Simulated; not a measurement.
## Stack of 1T-CdCl2 under 1T-ZnBr2, upper layer turned by 180° in a perpendicular field

Aim: how the stack of 1T-CdCl2 under 1T-ZnBr2, upper layer turned by 180° screens a field along its normal, and what the field does to its bands. A positive field points along +c.

Calculated with an electronic-structure code; plane-wave DFT, PBE-D3(BJ), built-in PAW.

**1. The starting structure**

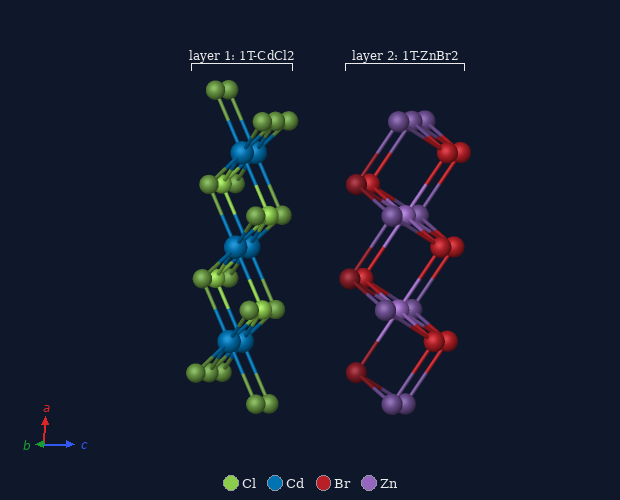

The cell as given, from the side, with the c axis across the page (chlorine green, cadmium blue, bromine red, zinc purple). 2×1×1 cells are drawn. Some periodic images of atoms are drawn too.

The cell holds 6 atoms: 2 Cl, 1 Cd, 2 Br and 1 Zn. Cell: a = 3.612 Å, b = 3.612 Å, c = 46.565 Å, α = 90.0°, β = 90.0°, γ = 120.0°. Regions: layer 1: 1T-CdCl2, 3 atoms (2 Cl and 1 Cd); layer 2: 1T-ZnBr2, 3 atoms (2 Br and 1 Zn). Vacuum lies along c.

**2. Relaxation**

The starting cell is a guess, so the in-plane lattice and the atoms are relaxed first, with the slab cut off from its images along the normal.

input.yaml

```yaml
crystal:
  lattice:
    - [3.612297, 0.0, 0.0]
    - [-1.8061485, 3.128340968, 0.0]
    - [0.0, 0.0, 46.5654871546]
  atoms:
    - { symbol: Cl, position: [0.6666666667, 0.3333333333, 0.4166175678] }
    - { symbol: Cd, position: [0.0, 0.0, 0.4358255101] }
    - { symbol: Cl, position: [0.3333333333, 0.6666666667, 0.4550334524] }
    - { symbol: Br, position: [0.6666666667, 0.3333333333, 0.5226801193] }
    - { symbol: Zn, position: [0.3333333333, 0.6666666667, 0.5530312758] }
    - { symbol: Br, position: [0.0, 0.0, 0.5833824322] }
  periodic: [true, true, false]
kpoints:
  mp_grid: { grid: [12, 12, 1] }
hamiltonian:
  xc: pbe
  dispersion: d3bj
scf:
  occupations: { method: fermi_dirac, width: 0.05 }
  convergence: { dr2_threshold: 1.0e-09 }
relax:
  f_tol: 0.004
  max_steps: 90
  cell: {}
output:
  write_potential: true
  write_density: true
  volumetric_format: npy
```

Run with:

```
> dft run input.yaml --threads 4 --pin off --max-ram 8192MiB --backend cpu --events-out ev --progress --plain --runs-dir out
```

Numbers of over 12 decimals in the logs are rounded to 6 here.

The program printed:

```text
Warning: relax.cell: scf.convergence.dr2_threshold = 1e-9 eV is looser than the 1.90106518565e-10 eV advised for a relaxation that steers and ends on the stress (1e-10 eV for each atom of the cell: 6, times the square of relax.cell.stress_2d_tol = 0.05 N/m over 17.8 Å (the atoms' height at the walk's start and 5 Å past either face), 2.814e-2 GPa, over a crystal's default 0.05). What an SCF threshold leaves in a stress goes as its square root, and in the free energy as the threshold itself, and one threshold admits the most on a small cell: [figures from the program's tests cut] Set scf.convergence.dr2_threshold to 1.90106518565e-10 eV or tighter. [rest of the remark cut]
Engine: dft, aarch64-unknown-linux-gnu
Pseudopotentials: kind: paw
Pseudopotential: Cl, paw, valence charge 7, recommended cutoff 420 eV (normal), Cl.paw
Pseudopotential: Cd, paw, valence charge 20, recommended cutoff 420 eV (normal), Cd.paw
Pseudopotential: Br, paw, valence charge 7, recommended cutoff 420 eV (normal), Br.paw
Pseudopotential: Zn, paw, valence charge 12, recommended cutoff 420 eV (normal), Zn.paw
Functional definition: PBE
  parameter kappa = 0.804
  parameter beta = 0.066725
  exchange = pbe_x(kappa = kappa, mu = beta*pi^2/3)
  correlation = pbe_c(beta = beta)
Crystal: 6 atoms, lattice volume = 526.213 Å³
Basis set: ecut = 420 eV, 10151 PW (Γ), exchange–correlation on 50×50×640 points (8 copies of the dense FFT grid, shifted against one another)
Bands: 36, of which v1, the nominal top of the filled ones, is band 30 counted from 1 (29 counted from 0)
Symmetry: 6 space group operations
Space group: P3m1 (ITA 156), of the structure as read, at distance tolerance 8.1e-5 Å
k-points: 19 of 144 (time reversal used)
Non-local potential: Cl, projectors of the file, l = 0: 2, l = 1: 2, l = 2: 2
Non-local potential: Cd, projectors of the file, l = 0: 3, l = 1: 2, l = 2: 2, l = 3: 1
Non-local potential: Br, projectors of the file, l = 0: 2, l = 1: 2, l = 2: 2
Non-local potential: Zn, projectors of the file, l = 0: 2, l = 1: 2, l = 2: 3, l = 3: 1
PAW form: soft (Blöchl's): semilocal exchange-correlation on the pseudo side does not see the compensation charge
PAW one-centre angular grid: Cl, 110 points (default); XC on 64 Gauss nodes
PAW one-centre angular grid: Cd, 590 points (default); XC on 64 Gauss nodes
PAW one-centre angular grid: Br, 110 points (default); XC on 64 Gauss nodes
PAW one-centre angular grid: Zn, 590 points (default); XC on 64 Gauss nodes
Initial density: superposition of atomic densities (neutral atoms: chi_scale 0, normalization atom), corrected by the library's trained network
Initial wavefunctions: pseudopotential atomic-orbital guess
Functional: x = pbe(κ = 0.804, μ = 0.219515), c = pbe(β = 0.066725)
SCF iter   1: F=—  HF=-19301.097347 eV  |F-HF|=—  |Δ(HF+E_count)|=         —  Δρ=1.41e-3  dr2=1.23e-2  ethr=1.77e-3  ⟨swp⟩=19.6  Hψ=5996  notcnv=0  defer=5
preconditioner: auto → Resta (q_TF=auto, 1.900 Å⁻¹)  ε∞=1.9  [insulator: Δε(μ)=3.278 eV  Ē_g=12.543 eV  σ=0.050 eV  W_gap=1.00  n_scr=28 (ndim 8)  ℏωp=11.7 eV  f_vac=0.756  D(μ)=0.00/eV (n_scr^D=0)  ε∞_Penn≈1.9  vacuum switching on, ρ_ref=1.1e-2 e/Å³]
SCF iter   2: F=—  HF=-19301.094027 eV  |F-HF|=—  |Δ(HF+E_count)|=   3.32e-3  Δρ=5.38e-4  dr2=1.14e-3  ethr=2.04e-5  ⟨swp⟩=4.1  Hψ=2317  notcnv=0  defer=33
SCF iter   3: F=—  HF=-19301.094155 eV  |F-HF|=—  |Δ(HF+E_count)|=   1.28e-4  Δρ=2.39e-4  dr2=2.53e-4  ethr=1.90e-6  ⟨swp⟩=2.8  Hψ=1266  notcnv=0  defer=33
SCF iter   4: F=—  HF=-19301.094382 eV  |F-HF|=—  |Δ(HF+E_count)|=   2.28e-4  Δρ=5.92e-5  dr2=4.96e-5  ethr=4.22e-7  ⟨swp⟩=2.8  Hψ=1500  notcnv=0  defer=33
SCF iter   5: F=—  HF=-19301.094373 eV  |F-HF|=—  |Δ(HF+E_count)|=   9.96e-6  Δρ=2.07e-5  dr2=3.94e-6  ethr=8.26e-8  ⟨swp⟩=3.0  Hψ=1446  notcnv=0  defer=33
SCF iter   6: F=—  HF=-19301.094473 eV  |F-HF|=—  |Δ(HF+E_count)|=   1.00e-4  Δρ=9.02e-6  dr2=4.89e-7  ethr=6.57e-9  ⟨swp⟩=3.1  Hψ=1457  notcnv=0  defer=33
SCF iter   7: F=—  HF=-19301.094473 eV  |F-HF|=—  |Δ(HF+E_count)|=   2.99e-7  Δρ=3.29e-6  dr2=1.27e-7  ethr=8.15e-10  ⟨swp⟩=3.2  Hψ=1528  notcnv=0  defer=33
SCF iter   8: F=—  HF=-19301.094473 eV  |F-HF|=—  |Δ(HF+E_count)|=   2.75e-8  Δρ=8.58e-7  dr2=3.30e-9  ethr=2.12e-10  ⟨swp⟩=2.4  Hψ=1140  notcnv=0  defer=33
SCF iter   9: F=-19301.094473 eV  HF=-19301.094473 eV  |F-HF|=1.95e-9  |Δ(HF+E_count)|=   1.94e-8  Δρ=2.98e-7  dr2=4.16e-10  ethr=1.67e-12  ⟨swp⟩=13.4  Hψ=6644  notcnv=0
SCF 1 converged in 9 iterations: F = -19301.094473 eV  dr2 = 4.16e-10
  greatest PAW one-centre occupation: 1.000 electrons in one spin orbital (limit 2), on the Cd atom at site 1 (counted from 0), in its partial waves of l = 1
relax step   1: F+E_penalty+E_count = -19301.09447288 eV  Δ(F+E_penalty+E_count) = +0.000e0 eV  max|allowed force component| = 7.541e0 eV/Å  Δτ_max = 0.0000 Å  P = +38.616 N/m  Ω = 526.213 Å³  fix = [c, alpha, beta]  reactions: c +0.000 N/m  (9 SCF iters, accepted)
Crystal: 6 atoms, lattice volume = 538.866 Å³
Basis set: ecut = 420 eV, 10355 PW (Γ), exchange–correlation on 50×50×640 points (8 copies of the dense FFT grid, shifted against one another)
Initial density: handed on by an earlier stage of this run
Initial wavefunctions: those handed on with the density
iter 1 solved again at ethr=1.21e-4 eV; its pass at ethr=3.10e-3 eV (dr2=7.25e-2 eV) is discarded
SCF iter   1: F=—  HF=-19303.932743 eV  |F-HF|=—  |Δ(HF+E_count)|=         —  Δρ=3.57e-3  dr2=7.35e-2  ethr=1.21e-4  ⟨swp⟩=3.7  Hψ=5099  notcnv=0
preconditioner: auto → Resta (q_TF=auto, 1.892 Å⁻¹)  ε∞=1.9  [insulator: Δε(μ)=3.609 eV  Ē_g=12.260 eV  σ=0.050 eV  W_gap=1.00  n_scr=28 (ndim 8)  ℏωp=11.5 eV  f_vac=0.752  D(μ)=0.00/eV (n_scr^D=0)  ε∞_Penn≈1.9  vacuum switching on, ρ_ref=1.1e-2 e/Å³]
SCF iter   2: F=—  HF=-19303.912400 eV  |F-HF|=—  |Δ(HF+E_count)|=   2.03e-2  Δρ=1.60e-3  dr2=5.78e-3  ethr=1.21e-4  ⟨swp⟩=3.5  Hψ=1241  notcnv=0  defer=1
SCF iter   3: F=—  HF=-19303.911494 eV  |F-HF|=—  |Δ(HF+E_count)|=   9.06e-4  Δρ=5.50e-4  dr2=8.27e-4  ethr=9.63e-6  ⟨swp⟩=2.3  Hψ=1274  notcnv=0  defer=3
SCF iter   4: F=—  HF=-19303.911598 eV  |F-HF|=—  |Δ(HF+E_count)|=   1.03e-4  Δρ=1.37e-4  dr2=2.96e-4  ethr=1.38e-6  ⟨swp⟩=3.4  Hψ=1536  notcnv=0  defer=3
SCF iter   5: F=—  HF=-19303.911542 eV  |F-HF|=—  |Δ(HF+E_count)|=   5.60e-5  Δρ=5.11e-5  dr2=1.24e-5  ethr=4.93e-7  ⟨swp⟩=2.5  Hψ=1165  notcnv=0  defer=3
SCF iter   6: F=—  HF=-19303.911536 eV  |F-HF|=—  |Δ(HF+E_count)|=   5.48e-6  Δρ=1.95e-5  dr2=3.36e-6  ethr=2.07e-8  ⟨swp⟩=3.0  Hψ=1445  notcnv=0  defer=3
[...]
relax step   7: F+E_penalty+E_count = -19305.87828847 eV  Δ(F+E_penalty+E_count) = -9.850e-4 eV  max|allowed force component| = 2.736e-2 eV/Å  Δτ_max = 0.0242 Å  P = +0.032 N/m  Ω = 579.825 Å³  energy of the carried Pulay correction = -3.979e-3 eV  fix = [c, alpha, beta]  reactions: c +0.000 N/m  (8 SCF iters, accepted)
[...]
relax step   8: F+E_penalty+E_count = -19305.87847322 eV  Δ(F+E_penalty+E_count) = -1.847e-4 eV  max|allowed force component| = 7.389e-3 eV/Å  Δτ_max = 0.0148 Å  P = -0.004 N/m  Ω = 579.809 Å³  energy of the carried Pulay correction = -3.978e-3 eV  fix = [c, alpha, beta]  reactions: c -0.000 N/m  (8 SCF iters, accepted)
[...]
relax step   9: F+E_penalty+E_count = -19305.87847863 eV  Δ(F+E_penalty+E_count) = -5.413e-6 eV  max|allowed force component| = 3.268e-3 eV/Å  Δτ_max = 0.0011 Å  P = -0.001 N/m  Ω = 579.809 Å³  energy of the carried Pulay correction = -3.978e-3 eV  fix = [c, alpha, beta]  reactions: c -0.000 N/m  (5 SCF iters, accepted)
Basis set: ecut = 420 eV, 11375 PW (Γ), exchange–correlation on 54×54×640 points (8 copies of the dense FFT grid, shifted against one another)
Initial wavefunctions: pseudopotential atomic-orbital guess (no wavefunctions were taken with the density)
iter 1 solved again at ethr=5.23e-6 eV; its pass at ethr=3.10e-3 eV (dr2=3.14e-3 eV) is discarded
SCF iter   1: F=—  HF=-19305.875014 eV  |F-HF|=—  |Δ(HF+E_count)|=         —  Δρ=2.27e-4  dr2=1.16e-5  ethr=5.23e-6  ⟨swp⟩=4.0  Hψ=7658  notcnv=0
eigensolver tolerance schedule: the retry pair's looser diagonalisation over-reported the residual by 270.66 of it (diagonalisation noise at 0.84 of the residual, at the tolerance the schedule requests for it); recorded, not acted on — ethr = c·dr2/N_el stays at c = 1.0e-1
preconditioner: auto → Resta (q_TF=auto, 1.869 Å⁻¹)  ε∞=1.9  [insulator: Δε(μ)=3.096 eV  Ē_g=11.525 eV  σ=0.050 eV  W_gap=1.00  n_scr=26 (ndim 8)  ℏωp=11.1 eV  f_vac=0.732  D(μ)=0.00/eV (n_scr^D=0)  ε∞_Penn≈1.9  vacuum switching on, ρ_ref=9.6e-3 e/Å³]
SCF iter   2: F=—  HF=-19305.879407 eV  |F-HF|=—  |Δ(HF+E_count)|=   4.39e-3  Δρ=1.24e-4  dr2=1.11e-5  ethr=1.93e-8  ⟨swp⟩=4.4  Hψ=2269  notcnv=0
SCF iter   3: F=—  HF=-19305.880903 eV  |F-HF|=—  |Δ(HF+E_count)|=   1.50e-3  Δρ=4.72e-5  dr2=7.08e-7  ethr=1.85e-8  ⟨swp⟩=2.2  Hψ=1040  notcnv=0
SCF iter   4: F=—  HF=-19305.881433 eV  |F-HF|=—  |Δ(HF+E_count)|=   5.30e-4  Δρ=4.47e-6  dr2=4.56e-8  ethr=1.18e-9  ⟨swp⟩=3.1  Hψ=1524  notcnv=0
SCF iter   5: F=—  HF=-19305.881438 eV  |F-HF|=—  |Δ(HF+E_count)|=   5.19e-6  Δρ=1.75e-6  dr2=3.55e-9  ethr=7.60e-11  ⟨swp⟩=2.3  Hψ=1289  notcnv=0
iter 6 met the thresholds in force, and the SCF goes on: an eigenvalue changes by 1.72 meV, over its tolerance of 1.11 meV (output.eigenvalues, Limitations)
SCF iter   6: F=-19305.881440 eV  HF=-19305.881440 eV  |F-HF|=7.73e-7  |Δ(HF+E_count)|=   1.68e-6  Δρ=7.06e-7  dr2=4.61e-10  ethr=1.67e-12  ⟨swp⟩=20.9  Hψ=6736  notcnv=0
SCF iter   7: F=-19305.881440 eV  HF=-19305.881440 eV  |F-HF|=9.18e-8  |Δ(HF+E_count)|=   6.82e-7  Δρ=1.52e-7  dr2=5.99e-11  ethr=1.00e-12  ⟨swp⟩=9.3  Hψ=5017  notcnv=0
SCF 10 converged in 7 iterations: F = -19305.881440 eV  dr2 = 5.99e-11
relax step  10: F+E_penalty+E_count = -19305.88144047 eV  Δ(F+E_penalty+E_count) = -2.962e-3 eV  max|allowed force component| = 3.266e-3 eV/Å  Δτ_max = 0.0000 Å  P = -0.020 N/m  Ω = 579.809 Å³  fix = [c, alpha, beta]  reactions: c -0.000 N/m  stress off target by 2.00e-2 N/m on what of the cell is left free  SCF on the basis re-selected at this cell (its energy is not comparable with the rows above)  (7 SCF iters)
basis re-selected at this cell: Δ(F+E_penalty+E_count) = -2.962e-3 eV, ΔP = -0.019 N/m vs the last step (what re-selecting the basis moved, of the pressure what is left beyond the Pulay correction that the steps carried, after the strain that the cell walked since its last selection, with what the two solves' SCF thresholds leave and, on support functions, any second-order correction that the steps lacked; it is no measure of the basis error at this ecutwfc). The dense FFT grid was sized anew with the basis: this SCF ran on 27×27×320 points, the steps before it on 25×25×320, so part of this shift can come from that change (see relax.cell in the input reference). [rest of the remark cut]
WARN: The input density's exchange-correlation potential varies sharply where the density is thin. Do not read a vacuum level from v_tot or v_xc, or from such a field of the output density. On a cell that repeats whose density bears no net charge and no dipole along the vacuum's axis use v_es (v_loc + v_h of the components); under efield.dipole_correction with no amplitude use v_es + v_field, which holds any external [...]
SCF converged after 7 iterations
an eigenvalue changed by more than its tolerance at an iteration that met the thresholds in force, so the SCF went on 1 time: the last check found none over its tolerance
Free energy (F): -19305.881440 eV
Harris-Foulkes:  -19305.881440 eV  (|F-HF|=9.18e-8)
Internal energy: -19305.881440 eV  (E = F + TS)
E sigma→0 (E₀):  -19305.881440 eV
Fermi energy:    -5.477337 eV
--- Per-component energies (eV) ---
  E_band       = -1278.467213
  E_kinetic    = 1223.322222
  E_local      = -215684.055666  (includes V_loc(G=0)·N_el)
  E_nonlocal   = 851.809783
  E_hartree    = 107008.193812
  E_xc         = -1054.166688
  E_vxc        = -720.962701  (∫ρ·V_xc dr)
  E_paw        = -11729.629434  (= ΣΔE_a)
  E_vpaw       = -964.966615  (= ΣTr[D̂ρ^β])
  E_aug_tail   = -0.000165  (compensation charges beyond the density's cutoff)
  E_ewald      = 100079.973996
  E_disp       = -1.329301  (pairwise vdW)
  E_smearing   = -0.000000  (= −TS)
  E_closure    = -0.000000  (closes the sum)
  Σ components = -19305.881440   (vs F -19305.881440, Δ=0.00e0)
--- Forces (eV/Å), atoms counted from 1 ---
  atom   1  Cl     0.00000000    -0.00000000     0.00313090
  atom   2  Cd     0.00000000     0.00000000    -0.00326629
  atom   3  Cl     0.00000000     0.00000000     0.00015026
  atom   4  Br     0.00000000     0.00000000     0.00071871
  atom   5  Zn     0.00000000    -0.00000000     0.00182581
  atom   6  Br    -0.00000000    -0.00000000    -0.00255965
  max |Σ_I F_I| component: 2.56e-7 eV/Å
--- 2D stress c σ (N/m, compression-positive) ---
       -0.020028       0.000000      -0.000000
        0.000000      -0.020028      -0.000000
       -0.000000      -0.000000      -0.000000
  P = ½ c Tr σ = -0.0200 N/m
--- Band table (eV; the first three rows and the last of 19) ---
  k-point 0: bands = [... 26 lower, -7.3889, -7.3889, -7.1268, -7.1268, -4.0003, -3.3194, -1.6040 (-1.6040°), -1.5519 (-1.5519°), ... 2 higher]
  k-point 1: bands = [... 26 lower, -7.6535, -7.5188, -7.3153, -7.0981, -3.7747, -3.1170, -1.3568 (-1.3568°), -1.2334 (-1.2334°), ... 2 higher]
  k-point 2: bands = [... 26 lower, -7.7990, -7.7845, -7.5888, -7.0970, -3.3173, -2.7816, -0.8545 (-0.8545°), -0.7261 (-0.7261°), ... 2 higher]
  k-point 18: bands = [... 26 lower, -8.3501, -8.3204, -7.6112, -7.5877, -2.7505, -2.6130, 0.3190, 0.3876, ... 2 higher]
  ° read free of the cell's end (the report's vacuum.weakly_bound_levels)
--- Relaxed structure (9 steps of the walk, 9 accepted, 1 SCFs on fresh bases) ---
  F+E_penalty+E_count = -19305.88144047 eV   max|allowed force component| = 3.266e-3 eV/Å   (the final SCF, on the basis selected at the relaxed cell)
  cell:  # Å, volume = 579.8085 Å³
    - [3.791796, 0, 0]
    - [-1.895898, 3.283791, 0]
    - [0, 0, 46.5654871546]
  atoms:
    - { symbol: Cl, position: [0.666667, 0.333333, 0.397261] }
    - { symbol: Cd, position: [0, 0, 0.429155] }
    - { symbol: Cl, position: [0.333333, 0.666667, 0.460880] }
    - { symbol: Br, position: [0.666667, 0.333333, 0.528155] }
    - { symbol: Zn, position: [0.333333, 0.666667, 0.559717] }
    - { symbol: Br, position: [0, 0, 0.591402] }
```

Run time: 3.1 min. Hardware: 4 threads of Arm Neoverse N1, shared host; peak memory 1.1 GiB; 12 min of CPU time.

The steps of the relaxation:

| step | energy less that of the first step (eV) | largest force component (eV/Å) | volume (Å³) |
| --- | --- | --- | --- |
| 1 | 0.0000 | 7.5411 | 526.21 |
| 2 | -2.8171 | 4.3556 | 538.87 |
| 3 | -4.1458 | 2.0952 | 547.68 |
| 4 | -4.6322 | 0.7430 | 560.53 |
| 5 | -4.7656 | 0.2331 | 574.15 |
| 6 | -4.7828 | 0.0765 | 580.03 |
| 7 | -4.7838 | 0.0274 | 579.83 |
| 8 | -4.7840 | 0.0074 | 579.81 |
| 9 | -4.7840 | 0.0033 | 579.81 |
| 10* | -4.7870 | 0.0033 | 579.81 |

Relaxation steps marked * repeat the geometry before them on a plane-wave basis chosen anew for their cell, so energy and pressure can jump there.

Forces are held to the 6 operations that the run works with; a distortion that breaks them can't arise in this run.

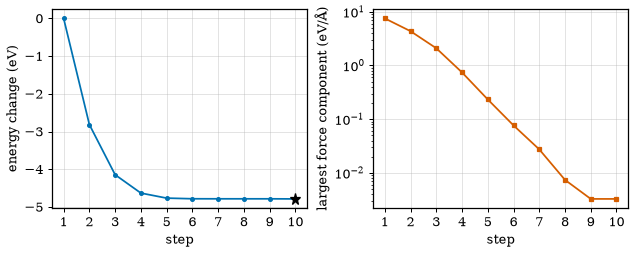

Energy and largest force along the relaxation. Stars mark steps on a basis chosen anew.

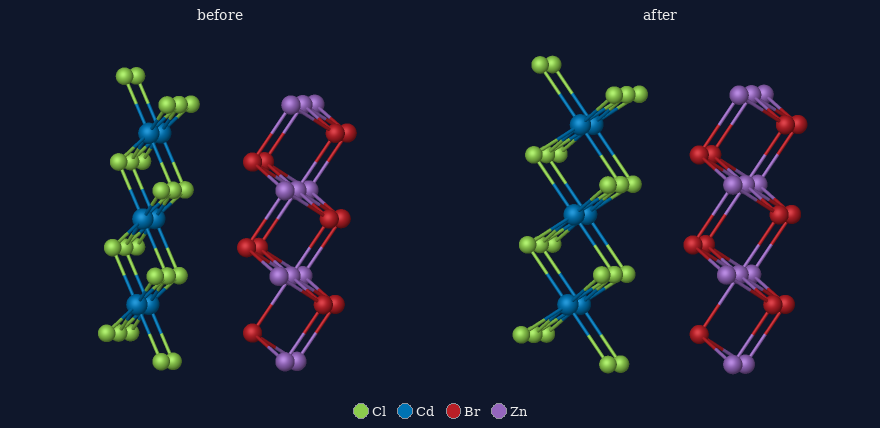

Before and after, at one scale.

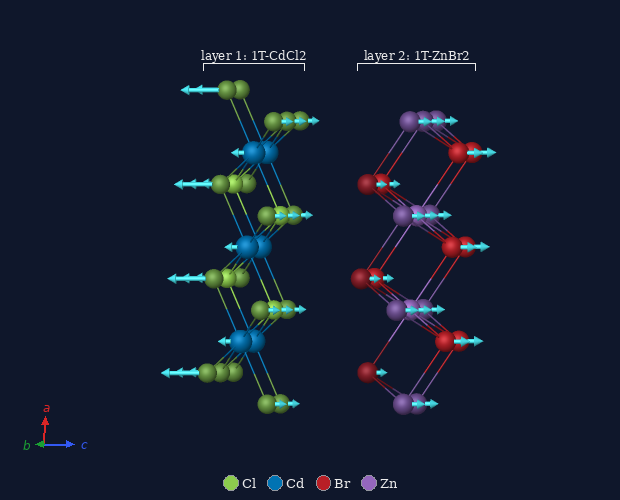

Displacements in the relaxation, exaggerated, measured against the changing cell; the longest in the cell stands for 0.90 Å. 2×1×1 cells are drawn. Some periodic images of atoms are drawn too.

| cell as run | before | after | change |
| --- | --- | --- | --- |
| a (Å) | 3.612 | 3.792 | +5.0 % |
| b (Å) | 3.612 | 3.792 | +5.0 % |

The atoms that moved most (Å, along periodic axes as changes of fractional coordinates times the final cell, across vacuum about the mean position):

| atom | dx | dy | dz | length |
| --- | --- | --- | --- | --- |
| Cl1 | 0.000 | 0.000 | -0.901 | 0.901 |
| Br6 | 0.000 | 0.000 | 0.373 | 0.373 |
| Zn5 | 0.000 | 0.000 | 0.311 | 0.311 |
| Cd2 | 0.000 | 0.000 | -0.311 | 0.311 |
| Cl3 | 0.000 | 0.000 | 0.272 | 0.272 |
| Br4 | 0.000 | 0.000 | 0.255 | 0.255 |

The relaxed structure:

```xyz
6
Lattice="3.7918 0.0000 0.0000 -1.8959 3.2838 0.0000 0.0000 0.0000 46.5655" Properties=species:S:1:pos:R:3
Cl    1.8959    1.0946   18.4987
Cd    0.0000    0.0000   19.9838
Cl    0.0000    2.1892   21.4611
Br    1.8959    1.0946   24.5938
Zn    0.0000    2.1892   26.0635
Br    0.0000    0.0000   27.5389
```

Numbers from this step:

| Item | Value |
| --- | --- |
| gap on the k-mesh | 3.097 eV |

The lattice constant a goes from 3.612 to 3.792 Å.

(Part 1 of 2 ends here.)

[Logs are printed without paths, hosts, clocks, repeated set-up lines and the standing remarks that a program may print on its own settings, such as how far it seeks lower states.]

[Hosts, paths, dates, database ids (printed as entryN), source tags and the programs' standing remarks are cut or masked in the printed files.]

[Maps of the electrostatic potential energy from the program leave out the sawtooth potential of an applied field or a dipole correction, so their vacuum need not be flat; planar profiles and work functions include it.]
